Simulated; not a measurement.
Run report: La2HfO2, single-point calculation

The run: single-point calculation of La2HfO2 (P6/mmm, 5 atoms in the cell). Method and program: DFT, PBE, plane waves, PAW.

The structure was made by a generator, so it may or may not be a known phase.

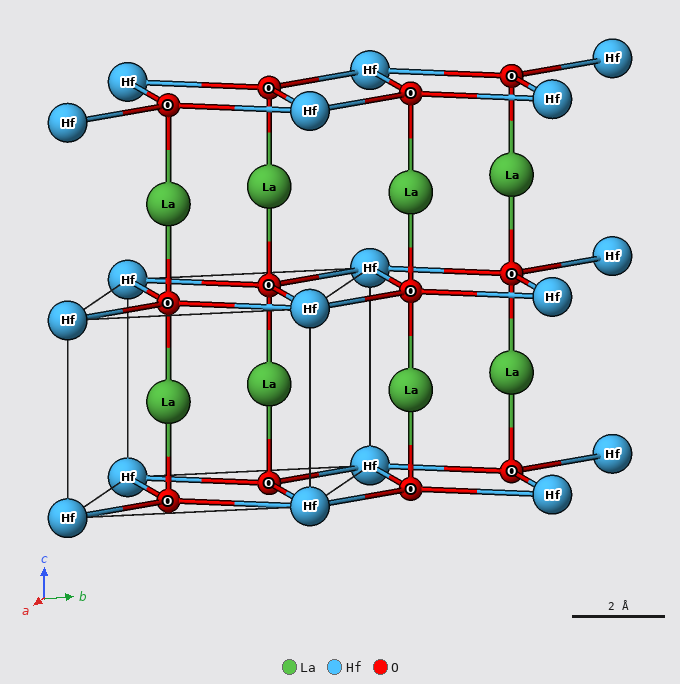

Fig. 1: The structure (ball-and-stick view of the cell of the calculation, repeated 1 × 2 × 2, seen slightly off an axis).

## Input file
```yaml
crystal:
  lattice:
    - [5.5459288173, 0.0, 0.0]
    - [-2.7729644086, 4.8029152434, 0.0]
    - [0.0, 0.0, 4.4058279655]
  atoms:
    - { symbol: La, position: [0.3333333333, 0.6666666667, 0.5] }
    - { symbol: La, position: [0.6666666667, 0.3333333333, 0.5] }
    - { symbol: Hf, position: [0.0, 0.0, 0.0] }
    - { symbol: O, position: [0.3333333333, 0.6666666667, 0.0] }
    - { symbol: O, position: [0.6666666667, 0.3333333333, 0.0] }
  symmetry: { detect: false }
basis:
  ecutwfc: 420
kpoints:
  mp_grid: { grid: [18, 18, 12] }
hamiltonian:
  xc: pbe
scf:
  occupations: { method: gaussian, width: 0.1 }
output:
  forces: true
  eigenvalues: true
  stress: true
accuracy: high
```

Machine: 1 thread of Arm Neoverse V2, 24 GiB of memory available, shared host.

Launched with:
```bash
dft run input.yaml --threads 1 --pin off --max-ram 2560MiB --backend cpu --events-out ev --progress --plain --runs-dir out
```

## Output
```
Engine: dft, aarch64-unknown-linux-gnu
Pseudopotentials: kind: paw
Pseudopotential: La, paw, valence charge 11, recommended cutoff 420 eV (normal), La.paw
Pseudopotential: Hf, paw, valence charge 26, recommended cutoff 420 eV (normal), Hf.paw
Pseudopotential: O, paw, valence charge 6, recommended cutoff 420 eV (normal), O.paw
Functional definition: PBE
  parameter kappa = 0.804
  parameter beta = 0.06672455060314922
  exchange = pbe_x(kappa = kappa, mu = beta*pi^2/3)
  correlation = pbe_c(beta = beta)
name one with --spill-dir DIR, on a local disk that has 973.1 MiB free on top of a fifth of its size, which is kept free (a 1 TiB disk: 205.76 GiB free)
with nothing else changed it takes a maximum of at least 3.02 GiB, with nothing to spare, and 3.32 GiB leaves up to a tenth: --max-ram 3.32GiB where that set the maximum, else more of the term that did, and with no share typed, where 3.32 GiB is over 0.88 of the host's memory or its container's limit, a share of 0.88 or more that holds the maximum too (--max-ram-frac F), where one does; The budget is ten elevenths of this run's memory maximum, which was set by `override`, `--max-ram`. Only more of that lifts it, as far as the next of its terms, where there is one: `probe`, the memory found free on the host or within its container's limit (plus what this process already holds); `hard-limit-fraction`, `--max-ram-frac`'s share of the host's memory or its container's limit, at most the whole. Or run on fewer --threads (every phase holds memory for each worker), or reduce the deck (k-points, bands, cutoff, basis.xc_grid; a resume cannot: its deck is fixed); --dry-run prints the memory plan (there is none under scf.eigensolver.kind: dense, nor of a phonons: deck that is refused for the q-mesh of its integrals; under relax.cell it leaves out what runs after the relaxation; the manual's page Python interface lists what else it leaves out, under The engine at run.memory_plan())
```

## What the run reported

- outcome: refused by the program
- space group (tolerance 0.01 Å): P6/mmm (191)

Settings chosen away from the usual ones: crystal.symmetry set to {"detect": false}; accuracy set to high; kpoints.mp_grid.grid set to [18, 18, 12] (from [12, 12, 8]). The program refused the input: “memory limit exceeded: the `cold-start seed` phase needs 3.01 GiB against the run's memory maximum of 2.50 GiB; largest carriers: wavefunctions 2.40 GiB, unmodelled-tail allowance 0.28 GiB, plane-wave basis 0.27 GiB, ion tables 0.06 GiB, trial-orbital tables 0.00 GiB …”

Run time: the run behind this (5 atoms in its input) lasted 23 s of wall time on one thread of Arm Neoverse V2. The machine was shared with other jobs. The program was a development build.
